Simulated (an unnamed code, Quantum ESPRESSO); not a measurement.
# Complex bands of MgF2, fluorite type, lattice constant set to 4.636 Å, part 4 of 4

Wanted: the complex band structure of MgF2, fluorite type, lattice constant set to 4.636 Å, as for a tunnel barrier.

Quantum ESPRESSO 7.5; plane-wave DFT, LDA, GBRV ultrasoft pseudopotentials; cross-check by the unnamed code with PAW datasets.

So far. Step 2 (Self-consistent run): The run needed 8 iterations to bring the estimated error under 1e-09 Ry.

The structure was built from a prototype and need not be the compound's stable phase.

### Step 6. The same in the unnamed code

A second code with its own PAW datasets, on the same atoms.

Level of this step: plane-wave DFT, LDA, unnamed-code PAW (unnamed code).

Input file input.yaml:

```yaml
crystal:
  lattice:
    - [3.2781470376, 0.0, 0.0]
    - [0.0, 3.2781470376, 0.0]
    - [0.0, 0.0, 4.636]
  atoms:
    - { symbol: Mg, position: [0.0, 0.0, 0.0] }
    - { symbol: F, position: [0.5, 0.0, 0.25] }
    - { symbol: F, position: [0.0, 0.5, 0.25] }
    - { symbol: Mg, position: [0.5, 0.5, 0.5] }
    - { symbol: F, position: [0.5, 0.0, 0.75] }
    - { symbol: F, position: [0.0, 0.5, 0.75] }
kpoints:
  mp_grid: { grid: [8, 8, 6] }
hamiltonian:
  xc: lda
scf:
  occupations: { method: fixed }
  convergence: { dr2_threshold: 1.0e-09 }
output:
  transmission:
    leads: [[0, 0]]
    kpoints: [[0, 0], [0.5, 0], [0.5, 0.5], [0.25, 0]]
    e_range: [-1.96, 8.96]
    de: 0.28
```

Launch:

```
dft run input.yaml --threads 2 --pin off --max-ram 4096MiB --backend cpu --events-out ev --progress --plain --runs-dir out
```

Numbers of over 12 decimals in the logs are rounded to 6 here.

What it wrote:

```text
Engine: dft, aarch64-unknown-linux-gnu
Pseudopotentials: kind: paw
Pseudopotential: Mg, paw, valence charge 10, recommended cutoff 420 eV (normal), Mg.paw
Pseudopotential: F, paw, valence charge 7, recommended cutoff 420 eV (normal), F.paw
Functional definition: SPW92
  exchange = slater_x
  correlation = pw_c
Crystal: 6 atoms, lattice volume = 49.820 Å³
Basis set: ecut = 420 eV, 999 PW (Γ)
Bands: 30, of which v1, the nominal top of the filled ones, is band 24 counted from 1 (23 counted from 0)
Symmetry: 32 space group operations
Space group: Fm-3m (ITA 225), of the structure as read, at distance tolerance 3.7e-5 Å
k-points: 60 of 384
Non-local potential: Mg, projectors of the file, l = 0: 3, l = 1: 2, l = 2: 1
Non-local potential: F, projectors of the file, l = 0: 2, l = 1: 2, l = 2: 1
PAW form: soft (Blöchl's): semilocal exchange-correlation on the pseudo side does not see the compensation charge
PAW frozen core: Mg, regenerated for the run's functional, and the local potential with it (the file was generated under x = pbe(κ = 0.804, μ = 0.219515), c = pbe(β = 0.066725))
PAW frozen core: F, regenerated for the run's functional, and the local potential with it (the file was generated under x = pbe(κ = 0.804, μ = 0.219515), c = pbe(β = 0.066725))
PAW one-centre angular grid: Mg, 110 points (default); XC on 64 Gauss nodes
PAW one-centre angular grid: F, 110 points (default); XC on 64 Gauss nodes
Initial density: superposition of atomic densities (neutral atoms: chi_scale 0, normalization atom), corrected by the library's trained network
Initial wavefunctions: pseudopotential atomic-orbital guess
Functional: x = slater, c = lda
SCF iter   1: F=—  HF=-6987.537237 eV  |F-HF|=—  |Δ(HF+E_count)|=         —  Δρ=2.34e-2  dr2=1.69e-1  ethr=1.77e-3  ⟨swp⟩=5.0  Hψ=6896  notcnv=0  defer=231
preconditioner: auto → Resta (q_TF=auto, 2.711 Å⁻¹)  ε∞=3.0  [insulator: Δε(μ)=7.280 eV  Ē_g=21.020 eV  n_scr=20 (ndim 8)  ℏωp=29.8 eV  f_vac=0.052  ε∞_Penn≈3.0]
SCF iter   2: F=—  HF=-6987.473037 eV  |F-HF|=—  |Δ(HF+E_count)|=   6.42e-2  Δρ=5.13e-3  dr2=5.36e-3  ethr=3.51e-4  ⟨swp⟩=2.1  Hψ=3082  notcnv=0  defer=240
SCF iter   3: F=—  HF=-6987.470536 eV  |F-HF|=—  |Δ(HF+E_count)|=   2.50e-3  Δρ=2.12e-3  dr2=1.06e-3  ethr=1.12e-5  ⟨swp⟩=2.0  Hψ=3247  notcnv=0  defer=240
SCF iter   4: F=—  HF=-6987.470298 eV  |F-HF|=—  |Δ(HF+E_count)|=   2.38e-4  Δρ=4.81e-4  dr2=5.43e-5  ethr=2.20e-6  ⟨swp⟩=1.9  Hψ=2617  notcnv=0  defer=209
SCF iter   5: F=—  HF=-6987.470293 eV  |F-HF|=—  |Δ(HF+E_count)|=   5.47e-6  Δρ=5.65e-5  dr2=1.16e-6  ethr=1.13e-7  ⟨swp⟩=1.0  Hψ=1701  notcnv=0  defer=113
SCF iter   6: F=—  HF=-6987.470291 eV  |F-HF|=—  |Δ(HF+E_count)|=   1.72e-6  Δρ=7.18e-6  dr2=2.04e-8  ethr=2.41e-9  ⟨swp⟩=1.9  Hψ=1901  notcnv=0  defer=113
SCF iter   7: F=-6987.470291 eV  HF=-6987.470291 eV  |F-HF|=1.55e-11  |Δ(HF+E_count)|=   9.84e-9  Δρ=1.22e-6  dr2=7.45e-10  ethr=2.08e-12  ⟨swp⟩=8.3  Hψ=6569  notcnv=0
SCF 1 converged in 7 iterations: F = -6987.470291 eV  dr2 = 7.45e-10
  greatest PAW one-centre occupation: 1.000 electrons in one spin orbital (limit 2), on the Mg atom at site 3 (counted from 0), in its partial waves of l = 1
transmission: 10 of 40 steps passed
transmission: 20 of 40 steps passed
transmission: 30 of 40 steps passed
transmission: 40 of 40 steps passed
SCF converged after 7 iterations
Free energy (F): -6987.470291 eV
Harris-Foulkes:  -6987.470291 eV  (|F-HF|=1.55e-11)
Internal energy: -6987.470291 eV  (E = F + TS)
E sigma→0 (E₀):  -6987.470291 eV
Fermi energy:    6.165850 eV
--- Per-component energies (eV) ---
  E_band       = -668.610900
  E_kinetic    = 995.831010
  E_local      = -4573.946576  (includes V_loc(G=0)·N_el)
  E_nonlocal   = 496.238007
  E_hartree    = 1614.503831
  E_xc         = -377.296728
  E_vxc        = -488.931967  (∫ρ·V_xc dr)
  E_paw        = -1294.736388  (= ΣΔE_a)
  E_vpaw       = -326.817887  (= ΣTr[D̂ρ^β])
  E_aug_tail   = 0.008369  (compensation charges beyond the density's cutoff)
  E_ewald      = -3848.825781
  E_core_change = 0.753966  (= ΣΔE_core)
  E_smearing   = -0.000000  (= −TS)
  E_closure    = -0.000000  (closes the sum)
  Σ components = -6987.470291   (vs F -6987.470291, Δ=0.00e0)
--- Band table (eV; the first three rows and the last of 60) ---
  k-point 0: bands = [... 20 lower, 5.2953, 5.6858, 5.6858, 6.1658, 13.6871, 17.4686, 20.1824, 21.2552, ... 2 higher]
  k-point 1: bands = [... 20 lower, 5.3207, 5.6586, 5.6586, 5.8949, 14.0359, 17.4961, 19.3298, 21.4057, ... 2 higher]
  k-point 2: bands = [... 20 lower, 5.3906, 5.3906, 5.5854, 5.5854, 14.8991, 17.0691, 18.9168, 20.4700, ... 2 higher]
  k-point 59: bands = [... 20 lower, 5.8640, 5.8640, 5.9764, 5.9764, 18.5136, 18.5136, 20.9566, 20.9566, ... 2 higher]
--- Transmission ---
  basis      : 97 plane waves across, 10 finite elements along
  points     : 4, as listed
  energies   : 40 from -1.960000 to 8.960000 eV about the Fermi level, 0.280000 eV apart; the leads are filled to 3.760640 eV, and channels, transmission and decay are at 3.640000 eV
  crystal 0  : F4Mg2, at the sites [0, 0], period 4.6360 Å: whole cells are its period
    offset         : up to 0.0000 Å between an atom of the period and one for which it stands
    channels       : 0.000000e0 a spin
    conductance    : none, the energies end too early or step too widely for 300 K: set another output.transmission.e_range or a lower de, or, where they end at an eighth of basis.ecutwfc, a higher one
    slowest decay  : 0.4850 /Å at (0.0000, 0.0000)
```

It took 11 s on 2 threads of Arm Neoverse V2, shared host; peak memory 0.33 GiB.

Numbers from this step:

* free energy: -6987.4703 eV
* gap by band count: 7.521 eV
* symmetry operations: 32
* slowest decay at the grid energy nearest mid-gap: 0.485 Å⁻¹
* peak of the smallest κ at the zone centre: 0.4850 Å⁻¹
* peak of the smallest κ at (1/4, 0): 0.5563 Å⁻¹
* valence top, on the run's zero: 6.166 eV

K across = (0, 0) in the cell's reciprocal vectors; values within 0.0025 1/Å of each other count once, columns are sorted by size at each energy, a dash where no further value was kept. Table of Im kz of the slowest decaying states by energy, zero at the highest filled level of the SCF mesh:

```csv
energy (eV),decay 1 (Å⁻¹),decay 2 (Å⁻¹),decay 3 (Å⁻¹)
-1.12,0.641,0.992,-
0.00,0.0191,0.288,0.802
1.12,0.402,0.422,1.09
1.96,0.449,0.533,1.11
3.08,0.481,0.631,1.11
3.92,0.484,0.682,1.11
5.04,0.458,0.733,1.09
5.88,0.407,0.761,1.07
7.00,0.255,0.787,1.04
8.12,0.803,0.949,0.995
```

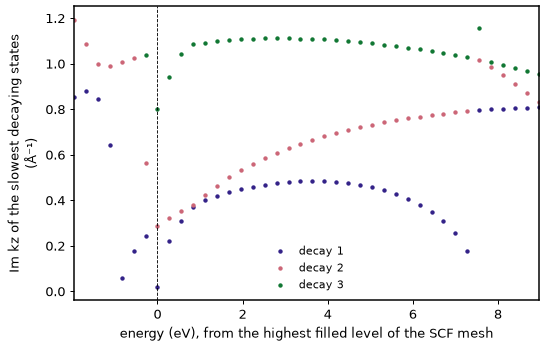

Im kz of the slowest decaying states against energy.

K across = (0, 0) in the cell's reciprocal vectors. The Re kz of states that move upwards by energy, zero at the highest filled level of the SCF mesh:

```
energy (eV)  channel 1 (Å⁻¹)  channel 2 (Å⁻¹)  channel 3 (Å⁻¹)
      -1.96           -0.367            0.662                -
      -1.12           -0.487           -0.166                -
      -0.28           -0.229                -                -
       0.00                -                -                -
       0.56                -                -                -
       1.40                -                -                -
       2.24                -                -                -
       3.08                -                -                -
       3.92                -                -                -
       4.76                -                -                -
       5.60                -                -                -
       6.44                -                -                -
       7.28                -                -                -
       8.12            0.302                -                -
       8.96            0.501                -                -
```

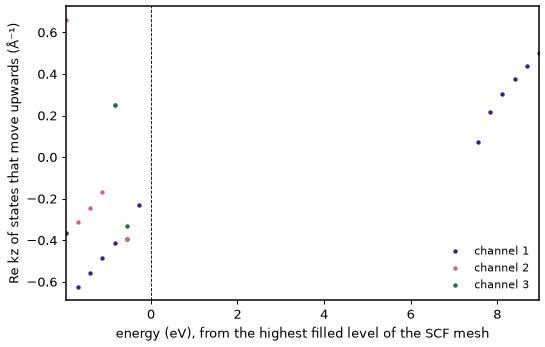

Re kz of states that move upwards, plotted against energy.

K across = (1/2, 0) in the cell's reciprocal vectors; values within 0.0025 1/Å of each other count once, columns are sorted by size at each energy, a dash where no further value was kept. Table of Im kz of the slowest decaying states by energy, zero at the highest filled level of the SCF mesh:

```
energy (eV)  decay 1 (Å⁻¹)  decay 2 (Å⁻¹)  decay 3 (Å⁻¹)
      -1.96          0.430          0.478              -
      -1.12          0.743          0.829              -
      -0.28          0.166          0.876          0.992
       0.00          0.258          0.908           1.03
       0.56          0.369          0.959           1.09
       1.40          0.474           1.01           1.15
       2.24          0.544           1.05           1.18
       3.08          0.594           1.07           1.21
       3.92          0.630           1.08           1.22
       4.76          0.655           1.09           1.23
       5.60          0.670           1.09           1.23
       6.44          0.676           1.08           1.22
       7.28          0.671           1.06           1.21
       8.12          0.655           1.04           1.19
       8.96          0.622           1.01           1.17
```

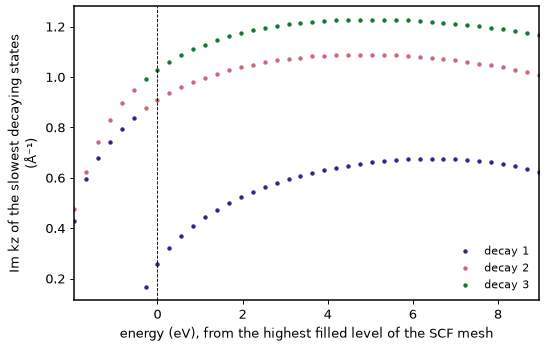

Im kz of the slowest decaying states, plotted against energy.

K across = (1/2, 1/2) in the cell's reciprocal vectors; values within 0.0025 1/Å of each other count once, columns are sorted by size at each energy, a dash where no further value was kept. The Im kz of the slowest decaying states by energy, zero at the highest filled level of the SCF mesh:

```csv
energy (eV),decay 1 (Å⁻¹),decay 2 (Å⁻¹),decay 3 (Å⁻¹)
-1.96,0.759,1.22,-
-1.40,0.800,1.03,-
-0.56,0.357,0.843,-
0.00,0.0396,0.267,0.863
0.56,0.380,0.791,0.876
1.12,0.455,0.884,1.00
1.96,0.536,0.888,1.18
2.52,0.576,0.886,1.26
3.08,0.608,0.880,1.31
3.92,0.645,0.865,1.38
4.48,0.663,0.851,1.41
5.04,0.677,0.834,1.43
5.88,0.691,0.802,1.46
6.44,0.696,0.777,1.47
7.00,0.697,0.747,1.48
7.56,0.695,0.712,1.49
8.40,0.650,0.685,1.50
8.96,0.600,0.674,1.50
```

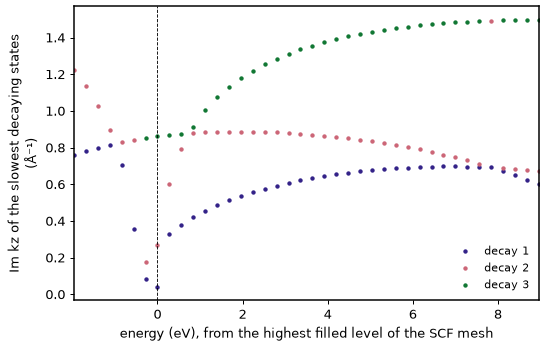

Im kz of the slowest decaying states, plotted against energy.

K across = (1/4, 0) in the cell's reciprocal vectors; values within 0.0025 1/Å of each other count once, columns are sorted by size at each energy, a dash where no further value was kept. The Im kz of the slowest decaying states by energy, zero at the highest filled level of the SCF mesh:

```
energy (eV)  decay 1 (Å⁻¹)  decay 2 (Å⁻¹)  decay 3 (Å⁻¹)
      -1.96          0.263          0.700          0.763
      -1.12          0.125          0.888          0.958
      -0.28          0.239          0.785          0.837
       0.00          0.156          0.295          0.868
       0.56          0.334          0.373          0.987
       1.40          0.451          0.472           1.04
       2.24          0.502          0.560           1.06
       3.08          0.534          0.624           1.07
       3.92          0.552          0.671           1.07
       4.76          0.556          0.707           1.06
       5.60          0.545          0.734           1.05
       6.44          0.514          0.753           1.03
       7.28          0.455          0.766           1.00
       8.12          0.345          0.772          0.971
       8.96          0.772          0.934           1.01
```

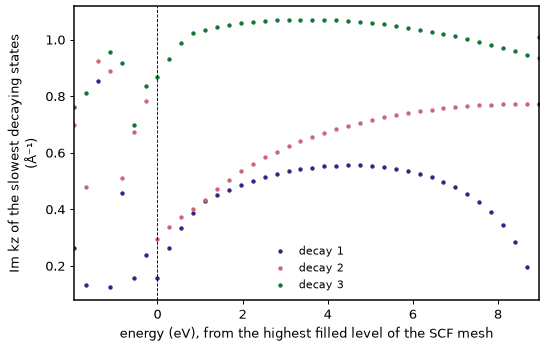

Im kz of the slowest decaying states against energy.

### Step 7. The arithmetic

T falls as exp(−2κd). With κ = 0.483 1/Å, 10 Å of barrier pass exp(−2 × 0.483 × 10) = 6.4e-5 of that channel, interfaces aside.

### Step 8. Summary of results

| Property | Result |
| --- | --- |
| gap on the SCF mesh | 7.48 eV |
| smallest κ at mid-gap among the four k points, at the zone centre | 0.483 Å⁻¹ |
| peak of the smallest κ in the stop band at the zone centre | 0.483 Å⁻¹ |
| peak of the smallest κ in the stop band at (1/4, 0) | 0.554 Å⁻¹ |
| energy of the peak at the zone centre, over the highest filled level | 3.64 eV |
| peak at the zone centre by the unnamed code | 0.485 Å⁻¹ |

With a gap of 7.48 eV on the mesh, the smallest κ at mid-gap among the four k points, at the zone centre is 0.483 Å⁻¹ (LDA, GBRV ultrasoft). For a barrier with the Fermi level at mid-gap the slowest state found, at the zone centre, loses a factor of ten in probability every 2.4 Å or so. Stop bands away from the zone centre are mostly wider than the gap, so their peaks can lie above the conduction bottom. At the zone centre pwcond's peak is 0.483 and the unnamed code's 0.485 1/Å, 0 % apart. The cell is the a/√2 one, turned by 45°, with two primitive cells, so X along [001] folds onto kz = 0. A semilocal gap is too small, often by a third to a half and by more in narrow-gap crystals, so real barriers decay faster.

[Logs are printed without paths, hosts, clocks, repeated set-up lines and the standing remarks that a program may print on its own settings, such as how far it seeks lower states.]

[Hosts, paths, dates, database ids (printed as entryN), source tags and the programs' standing remarks are cut or masked in the printed files.]

[Maps of the electrostatic potential energy from the unnamed code leave out the sawtooth potential of an applied field or a dipole correction, so their vacuum need not be flat; planar profiles and work functions include it.]
